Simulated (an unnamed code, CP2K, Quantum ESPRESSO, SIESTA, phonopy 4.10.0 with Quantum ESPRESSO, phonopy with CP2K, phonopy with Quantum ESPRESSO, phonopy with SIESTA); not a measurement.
## TaAl (Pm-3m): zone-centre modes from displaced atoms

Aim: the zone-centre modes of TaAl (Pm-3m) from the forces on displaced atoms, in more than one program.

Calculated with Quantum ESPRESSO 7.5; DFT PBE, scalar-relativistic, plane waves, SSSP efficiency pseudopotentials (first level).

The structure was built from a prototype and need not be the compound's stable phase.

### 1. Starting point

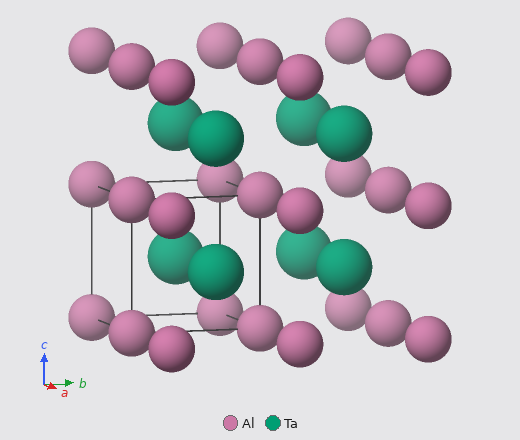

The starting structure, seen slightly off an axis (aluminium pink, tantalum teal). 2×2×2 cells are drawn. Some periodic images of atoms are drawn too.

### 2. A first look

A cheap run with smearing and empty bands tells whether the crystal has a gap, which sets the smearing width and the k meshes later on.

This step: DFT PBE, scalar-relativistic, plane waves, PAW; PAW set soft_1 (unnamed code).

input.yaml

```yaml
crystal:
  lattice:
    - [3.20022785, 0.0, 0.0]
    - [0.0, 3.20022785, 0.0]
    - [0.0, 0.0, 3.20022785]
  atoms:
    - { symbol: Al, position: [0.0, 0.0, 0.0] }
    - { symbol: Ta, position: [0.5, 0.5, 0.5] }
kpoints:
  mp_grid: { grid: [6, 6, 6] }
hamiltonian:
  xc: pbe
  pseudopotentials: { kind: paw, paw: { folder: soft_1 } }
scf:
  occupations: { method: gaussian, width: 0.1 }
output:
  forces: true
  stress: true
  eigenvalues: true
```

On the command line:

```sh
dft run input.yaml --threads 4 --pin off --max-ram 9216MiB --backend cpu --events-out ev --progress --plain --runs-dir out
```

Numbers of over 12 decimals in the logs are rounded to 6 here.

The program printed:

```text
Engine: dft, aarch64-unknown-linux-gnu
Pseudopotentials: kind: paw
Pseudopotential: Al, paw, valence charge 3, recommended cutoff 420 eV (normal), soft_1/Al.paw
Pseudopotential: Ta, paw, valence charge 13, recommended cutoff 420 eV (normal), soft_1/Ta.paw
Functional definition: PBE
  parameter kappa = 0.804
  parameter beta = 0.066725
  exchange = pbe_x(kappa = kappa, mu = beta*pi^2/3)
  correlation = pbe_c(beta = beta)
Crystal: 2 atoms, lattice volume = 32.775 Å³
Basis set: ecut = 420 eV, 619 PW (Γ), exchange–correlation on 48×48×48 points (8 copies of the dense FFT grid, shifted against one another)
Bands: 12, of which v1, the nominal top of the filled ones, is band 8 counted from 1 (7 counted from 0)
Symmetry: 48 space group operations
Space group: Pm-3m (ITA 221), of the structure as read, at distance tolerance 3.2e-5 Å
k-points: 20 of 216
Non-local potential: Al, projectors of the file, l = 0: 2, l = 1: 2, l = 2: 1
[...]
E_aug_tail   = 0.000092  (compensation charges beyond the density's cutoff)
  E_ewald      = -1276.955039
  E_smearing   = -0.006448  (= −TS)
  E_closure    = -0.000000  (closes the sum)
  Σ components = -10470.557666   (vs F -10470.557666, Δ=0.00e0)
--- Forces (eV/Å), atoms counted from 1 ---
  atom   1  Al    -0.00000000     0.00000000     0.00000000
  atom   2  Ta     0.00000000    -0.00000000    -0.00000000
  max |Σ_I F_I| component: 3.37e-29 eV/Å
--- Stress (GPa, compression-positive) ---
        3.733349       0.000000       0.000000
        0.000000       3.733349       0.000000
        0.000000       0.000000       3.733349
  P = ⅓ Tr σ = 3.7333 GPa (37.333 kbar)
--- Band table (eV; the first three rows and the last of 20) ---
  k-point 0: bands = [... 4 lower, 4.3513, 11.8541, 11.8541, 17.1160, 17.1160, 17.1160, 18.7417, 18.7417]
  k-point 1: bands = [... 4 lower, 4.8622, 11.7700, 12.0854, 15.8496, 15.8496, 17.2264, 17.7253, 20.2495]
  k-point 2: bands = [... 4 lower, 6.2698, 10.5285, 12.6332, 14.5986, 14.5986, 17.4617, 17.9687, 21.2069]
  k-point 19: bands = [... 4 lower, 10.2470, 10.2470, 10.2470, 14.6157, 17.7659, 17.7659, 17.7659, 19.3781]
[key lines of the parts left out:]
SCF converged after 6 iterations
Free energy (F): -10470.557666 eV
Fermi energy:    14.550754 eV
```

It took 0.48 s on 4 threads of Arm Neoverse V1, shared host; peak memory 0.23 GiB; 1 s of CPU time.

Numbers from this step:

- pressure: 3.733 GPa
- volume per atom: 16.39 Å³
- gap on the k-mesh: 0 eV

No gap opens on this mesh, so smearing is kept; the start stands at 3.7 GPa.

### 3. The level's own cell, Quantum ESPRESSO PBE

A level has its own equilibrium cell, which is sought here; levels that aren't relaxed below take the first one's cell. Plane waves with SSSP efficiency potentials: the basis doesn't move with the atoms and converges with the cutoff.

This step: DFT PBE, scalar-relativistic, plane waves, SSSP efficiency pseudopotentials (Quantum ESPRESSO 7.5).

relax.py

```python
import os
import numpy as np
from ase.io import read, write
from ase.calculators.espresso import Espresso, EspressoProfile
from ase.constraints import FixSymmetry
from ase.optimize import BFGS
from ase.filters import FrechetCellFilter

def calculator(label):
    return Espresso(profile=EspressoProfile(command='mpirun -n 4 pw.x -nk 4', pseudo_dir=os.path.abspath('pseudo')), directory=label,
                    pseudopotentials={'Al': 'Al.upf', 'Ta': 'Ta.upf'}, kpts=(14, 14, 14),
                    input_data=dict(ecutwfc=61.0, ecutrho=488.0, occupations='smearing', smearing='fd', degauss=0.00735, conv_thr=1e-10,
                                    mixing_beta=0.7, electron_maxstep=200, tprnfor=True, tstress=True, disk_io='none'))

atoms = read('POSCAR')
atoms.set_constraint(FixSymmetry(atoms, symprec=1e-3))
atoms.calc = calculator('relax')
opt = BFGS(FrechetCellFilter(atoms), trajectory='relax.traj')
if not opt.run(fmax=0.002, steps=80):
    raise RuntimeError('relaxation not converged')
print('cell', atoms.cell.cellpar().round(4), 'volume per atom', round(atoms.get_volume() / len(atoms), 4))
```

POSCAR

```
Al Ta
 1.0000000000000000
     3.2002278500000001    0.0000000000000000    0.0000000000000000
     0.0000000000000000    3.2002278500000001    0.0000000000000000
     0.0000000000000000    0.0000000000000000    3.2002278500000001
 Al  Ta 
   1   1
Direct
  0.0000000000000000  0.0000000000000000  0.0000000000000000
  0.5000000000000000  0.5000000000000000  0.5000000000000000
```

On the command line:

```sh
python relax.py
```

The program printed:

```text
[clock times left out]
Step          Energy          fmax
BFGS:    0    -2467.715024        0.390121
BFGS:    1    -2467.720421        0.250894
BFGS:    2    -2467.724349        0.005930
BFGS:    3    -2467.724353        0.000092
cell [ 3.2257  3.2257  3.2257 90.     90.     90.    ] volume per atom 16.782
```

The steps of the relaxation:

```csv
step,energy less that of the first step (eV),volume (Å³)
1,0.0000,32.78
2,-0.0054,33.05
3,-0.0093,33.55
4,-0.0093,33.56
```

| conventional cell, symmetrised | before | after | change |
| --- | --- | --- | --- |
| a (Å) | 3.200 | 3.226 | +0.8 % |
| b (Å) | 3.200 | 3.226 | +0.8 % |
| c (Å) | 3.200 | 3.226 | +0.8 % |
| volume (Å³/atom) | 16.39 | 16.78 | +2.4 % |

Final coordinates:

```xyz
2
Lattice="3.2257 0.0000 0.0000 0.0000 3.2257 0.0000 0.0000 0.0000 3.2257" Properties=species:S:1:pos:R:3 pbc="T T T"
Al    0.0000    0.0000    0.0000
Ta    1.6129    1.6129    1.6129
```

Numbers from this step:

| Quantity | Value |
| --- | --- |
| volume per atom | 16.78 Å³ |

The cutoff is raised for this step, since the stress converges more slowly than the forces and a low one would shrink the cell.

### 4. Displaced cells, Quantum ESPRESSO PBE (own cell)

At the zone centre all cells move alike, so single atoms of the unit cell are moved, by 0.01 Å along the few directions that symmetry leaves unlike.

forces.py

```python
import os
import numpy as np
from ase.io import read, write
from ase.calculators.espresso import Espresso, EspressoProfile
from glob import glob

def calculator(label):
    return Espresso(profile=EspressoProfile(command='mpirun -n 4 pw.x -nk 4', pseudo_dir=os.path.abspath('pseudo')), directory=label,
                    pseudopotentials={'Al': 'Al.upf', 'Ta': 'Ta.upf'}, kpts=(14, 14, 14),
                    input_data=dict(ecutwfc=45.0, ecutrho=360.0, occupations='smearing', smearing='fd', degauss=0.00735, conv_thr=1e-10,
                                    mixing_beta=0.7, electron_maxstep=200, tprnfor=True, tstress=False, disk_io='none'))

forces = []
for name in sorted(glob('POSCAR-*')):
    atoms = read(name, format='vasp')
    atoms.calc = calculator(name.replace('POSCAR', 'disp'))
    forces.append(atoms.get_forces())
    print(name, 'energy', round(atoms.get_potential_energy(), 6), 'eV  largest force', round(float(abs(forces[-1]).max()), 5), 'eV/A', flush=True)
np.save('forces.npy', np.array(forces))
```

POSCAR

```
Al Ta
 1.0000000000000000
     3.2257056999999998    0.0000000000000000    0.0000000000000000
     0.0000000000000000    3.2257056999999998    0.0000000000000000
     0.0000000000000000    0.0000000000000000    3.2257056999999998
 Al  Ta 
   1   1
Direct
  0.0000000000000000  0.0000000000000000  0.0000000000000000
  0.5000000000000000  0.5000000000000000  0.5000000000000000
```

displace.py

```python
import phonopy
from phonopy.interface.calculator import read_crystal_structure, write_supercells_with_displacements

cell, info = read_crystal_structure('POSCAR', interface_mode='vasp')
ph = phonopy.Phonopy(cell, supercell_matrix=[1, 1, 1], primitive_matrix='P')
ph.generate_displacements(distance=0.01)
write_supercells_with_displacements('vasp', ph.supercell, ph.supercells_with_displacements)
ph.save('phonopy_disp.yaml')
print(len(ph.supercells_with_displacements), 'displaced supercells of', len(ph.supercell), 'atoms')
```

On the command line:

```sh
python displace.py
python forces.py
```

The program printed:

```text
POSCAR-001 energy -2467.709765 eV  largest force 0.07046 eV/A
POSCAR-002 energy -2467.709765 eV  largest force 0.07047 eV/A
```

The largest force component is 0.070 eV/Å. The forces are taken at 45 Ry, well under the cutoff of the relaxation, so they carry a larger basis error.

### 5. Force constants by phonopy, Quantum ESPRESSO PBE (own cell)

Forces over shifts give the constants, symmetry fills in the rest, and the drift of the forces is removed so that the acoustic modes vanish at Γ.

phonons.py

```python
import numpy as np
import phonopy

ph = phonopy.load('phonopy_disp.yaml', produce_fc=False, is_nac=False)
f = np.load('forces.npy')
ph.forces = f - f.mean(axis=1, keepdims=True)
ph.produce_force_constants()
ph.symmetrize_force_constants()
ph.run_qpoints([[0, 0, 0]])
print('THz', np.round(ph.qpoints.frequencies[0], 3))
ph.set_irreps([0, 0, 0], degeneracy_tolerance=0.05)
ph.show_irreps()
```

On the command line:

```sh
python phonons.py
```

The program printed:

```text
THz [0.    0.    0.    8.564 8.564 8.564]

-------------------------------
  Irreducible representations
-------------------------------
q-point: [0. 0. 0.]
Point group: m-3m
Point group at q-point: m-3m

Original rotation matrices:

     1         2         3         4         5         6
 --------  --------  --------  --------  --------  --------
  1  0  0  -1  0  0   0 -1  0   0  1  0  -1  0  0   1  0  0
  0  1  0   0 -1  0   1  0  0  -1  0  0   0 -1  0   0  1  0
  0  0  1   0  0 -1   0  0  1   0  0 -1   0  0  1   0  0 -1

     7         8         9        10        11        12
 --------  --------  --------  --------  --------  --------
  0  1  0   0 -1  0   1  0  0  -1  0  0   0 -1  0   0  1  0
 -1  0  0   1  0  0   0 -1  0   0  1  0  -1  0  0   1  0  0
  0  0  1   0  0 -1   0  0 -1   0  0  1   0  0 -1   0  0  1

    13        14        15        16        17        18
 --------  --------  --------  --------  --------  --------
 -1  0  0   1  0  0   0  1  0   0 -1  0   0  0  1   0  0 -1
  0  1  0   0 -1  0   1  0  0  -1  0  0   1  0  0  -1  0  0
  0  0 -1   0  0  1   0  0 -1   0  0  1   0  1  0   0 -1  0

    19        20        21        22        23        24
 --------  --------  --------  --------  --------  --------
  0  0  1   0  0 -1   0  0  1   0  0 -1   0  0  1   0  0 -1
  0 -1  0   0  1  0  -1  0  0   1  0  0   0  1  0   0 -1  0
  1  0  0  -1  0  0   0 -1  0   0  1  0  -1  0  0   1  0  0

    25        26        27        28        29        30
 --------  --------  --------  --------  --------  --------
  0  0 -1   0  0  1   0  0 -1   0  0  1   0  0 -1   0  0  1
  1  0  0  -1  0  0   0 -1  0   0  1  0  -1  0  0   1  0  0
  0 -1  0   0  1  0  -1  0  0   1  0  0   0  1  0   0 -1  0

    31        32        33        34        35        36
 --------  --------  --------  --------  --------  --------
  0  0 -1   0  0  1   0  1  0   0 -1  0   1  0  0  -1  0  0
[...]
37        38        39        40        41        42
 --------  --------  --------  --------  --------  --------
[...]
43        44        45        46        47        48
 --------  --------  --------  --------  --------  --------
[...]
Transformation matrix:

 1.000  0.000  0.000
 0.000  1.000  0.000
 0.000  0.000  1.000

Rotation matrices after transformation matrix:

     E         i        C4        S4       C4^2       sgh
 --------  --------  --------  --------  --------  --------
[...]
C4        S4       C4^2       sgh       C2        sgd
 --------  --------  --------  --------  --------  --------
[...]
C4^2       sgh       C2        sgd       C3        S6
 --------  --------  --------  --------  --------  --------
[...]
C2        sgd       C3        S6        C4        S4
 --------  --------  --------  --------  --------  --------
[...]
C3        S6        C2        sgd       C3        S6
 --------  --------  --------  --------  --------  --------
[...]
C4        S4        C3        S6        C4        S4
 --------  --------  --------  --------  --------  --------
[...]
0  1  0   0 -1  0   0  0  1   0  0 -1   0  0  1   0  0 -1
  1  0  0  -1  0  0   1  0  0  -1  0  0   0 -1  0   0  1  0

    C3        S6        C2        sgd       C3        S6
 --------  --------  --------  --------  --------  --------
  0 -1  0   0  1  0  -1  0  0   1  0  0   0 -1  0   0  1  0
  0  0  1   0  0 -1   0  0  1   0  0 -1   0  0 -1   0  0  1
 -1  0  0   1  0  0   0  1  0   0 -1  0   1  0  0  -1  0  0

    C2        sgd       C3        S6        C4        S4
 --------  --------  --------  --------  --------  --------
 -1  0  0   1  0  0   0  1  0   0 -1  0   1  0  0  -1  0  0
  0  0 -1   0  0  1   0  0 -1   0  0  1   0  0 -1   0  0  1
  0 -1  0   0  1  0  -1  0  0   1  0  0   0  1  0   0 -1  0

Character table:

  1 (  -0.000): T1u
    ( 3,   0.0) ( 3, 180.0) ( 1,   0.0) ( 1, 180.0) ( 1, 180.0) ( 1,   0.0)
    ( 1,   0.0) ( 1, 180.0) ( 1, 180.0) ( 1,   0.0) ( 1, 180.0) ( 1,   0.0)
    ( 1, 180.0) ( 1,   0.0) ( 1, 180.0) ( 1,   0.0) ( 0,   0.0) ( 0,   0.0)
    ( 1, 180.0) ( 1,   0.0) ( 0,   0.0) ( 0,   0.0) ( 1,   0.0) ( 1, 180.0)
    ( 0,   0.0) ( 0,   0.0) ( 1, 180.0) ( 1,   0.0) ( 0,   0.0) ( 0,   0.0)
    ( 1,   0.0) ( 1, 180.0) ( 0,   0.0) ( 0,   0.0) ( 1,   0.0) ( 1, 180.0)
    ( 0,   0.0) ( 0,   0.0) ( 1, 180.0) ( 1,   0.0) ( 0,   0.0) ( 0,   0.0)
    ( 1, 180.0) ( 1,   0.0) ( 0,   0.0) ( 0,   0.0) ( 1,   0.0) ( 1, 180.0)

  4 (   8.564): T1u
    ( 3,   0.0) ( 3, 180.0) ( 1,   0.0) ( 1, 180.0) ( 1, 180.0) ( 1,   0.0)
    ( 1,   0.0) ( 1, 180.0) ( 1, 180.0) ( 1,   0.0) ( 1, 180.0) ( 1,   0.0)
    ( 1, 180.0) ( 1,   0.0) ( 1, 180.0) ( 1,   0.0) ( 0,   0.0) ( 0,   0.0)
    ( 1, 180.0) ( 1,   0.0) ( 0,   0.0) ( 0,   0.0) ( 1,   0.0) ( 1, 180.0)
    ( 0,   0.0) ( 0,   0.0) ( 1, 180.0) ( 1,   0.0) ( 0,   0.0) ( 0,   0.0)
    ( 1,   0.0) ( 1, 180.0) ( 0,   0.0) ( 0,   0.0) ( 1,   0.0) ( 1, 180.0)
    ( 0,   0.0) ( 0,   0.0) ( 1, 180.0) ( 1,   0.0) ( 0,   0.0) ( 0,   0.0)
    ( 1, 180.0) ( 1,   0.0) ( 0,   0.0) ( 0,   0.0) ( 1,   0.0) ( 1, 180.0)
```

Numbers from this step:

- highest optical zone-centre mode (no LO-TO term): 285.7 cm⁻¹
- lowest optical zone-centre mode: 285.7 cm⁻¹

No LO-TO term; unit eigenvectors of the mass-weighted matrix. Modes at Γ, with each element's share of the kinetic energy:

| mode | frequency (cm⁻¹) | symmetry | Al % | Ta % |
| --- | --- | --- | --- | --- |
| 1 | 0.0 | T1u | 13 | 87 |
| 2 | 0.0 | T1u | 13 | 87 |
| 3 | 0.0 | T1u | 13 | 87 |
| 4 | 285.7 | T1u | 87 | 13 |
| 5 | 285.7 | T1u | 87 | 13 |
| 6 | 285.7 | T1u | 87 | 13 |

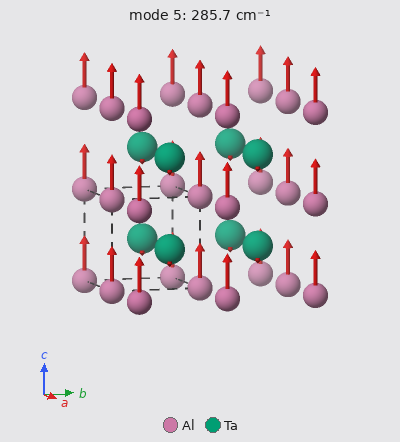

Displacement patterns of mode 5 at Γ; arrows are exaggerated. 2×2×2 cells are drawn. Some periodic images of atoms are drawn too.

The lowest optical mode at Γ lies at 286 cm⁻¹.

### 6. Relaxing the cell, CP2K PBE DZVP-MOLOPT-SR-GTH

A level has its own equilibrium cell, which is sought here; levels that aren't relaxed below take the first one's cell. Gaussian orbitals (DZVP-MOLOPT-SR-GTH) carry the states and a plane-wave grid the density; both limit the forces.

This step: DFT PBE, Gaussian and plane waves, DZVP-MOLOPT-SR-GTH basis, GTH pseudopotentials (CP2K 2026.2).

relax.py

```python
import os
import numpy as np
from ase.io import read, write
from ase.units import Rydberg
from ase.calculators.cp2k import CP2K
from ase.constraints import FixSymmetry
from ase.optimize import BFGS
from ase.filters import FrechetCellFilter

INP = '''&FORCE_EVAL
 &DFT
  &XC
   &XC_FUNCTIONAL PBE
   &END
  &END
  &MGRID
   REL_CUTOFF 60
  &END
  &QS
   EPS_DEFAULT 1E-12
  &END
  &KPOINTS
   SCHEME MONKHORST-PACK 14 14 14
   GAMMA_CENTERED T
  &END
  &SCF
   EPS_SCF 2E-8
   SCF_GUESS ATOMIC
   ADDED_MOS 8
   &DIAGONALIZATION
   &END
   &MIXING
    METHOD BROYDEN_MIXING
    ALPHA 0.2
    NBUFFER 10
   &END
   &SMEAR
    METHOD FERMI_DIRAC
    ELECTRONIC_TEMPERATURE 1160
   &END
  &END
 &END
&END'''

def calculator(label):
    return CP2K(command='mpirun -n 4 cp2k.psmp -s', label=label, xc=None, basis_set='DZVP-MOLOPT-SR-GTH', basis_set_file='BASIS_MOLOPT',
                potential_file='GTH_POTENTIALS', pseudo_potential='GTH-PBE', cutoff=800 * Rydberg, max_scf=200,
                stress_tensor=True, print_level='MEDIUM', inp=INP)

atoms = read('POSCAR')
atoms.set_constraint(FixSymmetry(atoms, symprec=1e-3))
atoms.calc = calculator('relax')
opt = BFGS(FrechetCellFilter(atoms), trajectory='relax.traj')
if not opt.run(fmax=0.002, steps=80):
    raise RuntimeError('relaxation not converged')
print('cell', atoms.cell.cellpar().round(4), 'volume per atom', round(atoms.get_volume() / len(atoms), 4))
```

POSCAR is that of step 4.

On the command line:

```sh
python relax.py
```

The program printed:

```text
[clock times left out]
Step          Energy          fmax
BFGS:    0    -1640.809813        0.029605
BFGS:    1    -1640.809845        0.019717
BFGS:    2    -1640.809869        0.000038
cell [ 3.2237  3.2237  3.2237 90.     90.     90.    ] volume per atom 16.7502
```

Hardly anything moved in the relaxation; the energy changed by under 0.2 meV an atom.

Numbers from this step:

```yaml
volume_per_atom: 16.75 Å³
```

Its volume is 0.2 % below that of the first level.

### 7. Forces on displaced atoms, CP2K PBE DZVP-MOLOPT-SR-GTH (own cell)

forces.py

```python
import os
import numpy as np
from ase.io import read, write
from ase.units import Rydberg
from ase.calculators.cp2k import CP2K
from glob import glob

INP = '''&FORCE_EVAL
 &DFT
  &XC
   &XC_FUNCTIONAL PBE
   &END
  &END
  &MGRID
   REL_CUTOFF 60
  &END
  &QS
   EPS_DEFAULT 1E-12
  &END
  &KPOINTS
   SCHEME MONKHORST-PACK 14 14 14
   GAMMA_CENTERED T
  &END
  &SCF
   EPS_SCF 2E-8
   SCF_GUESS ATOMIC
   ADDED_MOS 8
   &DIAGONALIZATION
   &END
   &MIXING
    METHOD BROYDEN_MIXING
    ALPHA 0.2
    NBUFFER 10
   &END
   &SMEAR
    METHOD FERMI_DIRAC
    ELECTRONIC_TEMPERATURE 1160
   &END
  &END
 &END
&END'''

def calculator(label):
    return CP2K(command='mpirun -n 4 cp2k.psmp -s', label=label, xc=None, basis_set='DZVP-MOLOPT-SR-GTH', basis_set_file='BASIS_MOLOPT',
                potential_file='GTH_POTENTIALS', pseudo_potential='GTH-PBE', cutoff=800 * Rydberg, max_scf=200,
                stress_tensor=False, print_level='MEDIUM', inp=INP)

forces = []
for name in sorted(glob('POSCAR-*')):
    atoms = read(name, format='vasp')
    atoms.calc = calculator(name.replace('POSCAR', 'disp'))
    forces.append(atoms.get_forces())
    print(name, 'energy', round(atoms.get_potential_energy(), 6), 'eV  largest force', round(float(abs(forces[-1]).max()), 5), 'eV/A', flush=True)
    atoms.calc.close()
np.save('forces.npy', np.array(forces))
```

POSCAR

```
Al Ta
 1.0000000000000000
     3.2236640999999993    0.0000000000000000    0.0000000000000000
     0.0000000000000000    3.2236640999999993    0.0000000000000000
     0.0000000000000000    0.0000000000000000    3.2236640999999993
 Al  Ta 
   1   1
Direct
  0.0000000000000000  0.0000000000000000  0.0000000000000000
  0.5000000000000000  0.5000000000000000  0.5000000000000000
```

displace.py is that of step 4.

On the command line:

```sh
python displace.py
python forces.py
```

The program printed:

```text
POSCAR-001 energy -1640.809521 eV  largest force 0.0696 eV/A
POSCAR-002 energy -1640.809522 eV  largest force 0.0696 eV/A
```

Numbers from this step:

```yaml
net_force_left_over_by_displaced_cell: 0, 2.00e-5 eV/Å
```

The largest force component is 0.070 eV/Å.

(Continued in part 2 of 2.)

[Host names and launcher messages were left out of these logs when they were recorded.]

[Logs are printed without paths, hosts, clocks, repeated set-up lines and the standing remarks that a program may print on its own settings, such as how far it seeks lower states.]

[Hosts, paths, dates, database ids (printed as entryN), source tags and the programs' standing remarks are cut or masked in the printed files.]
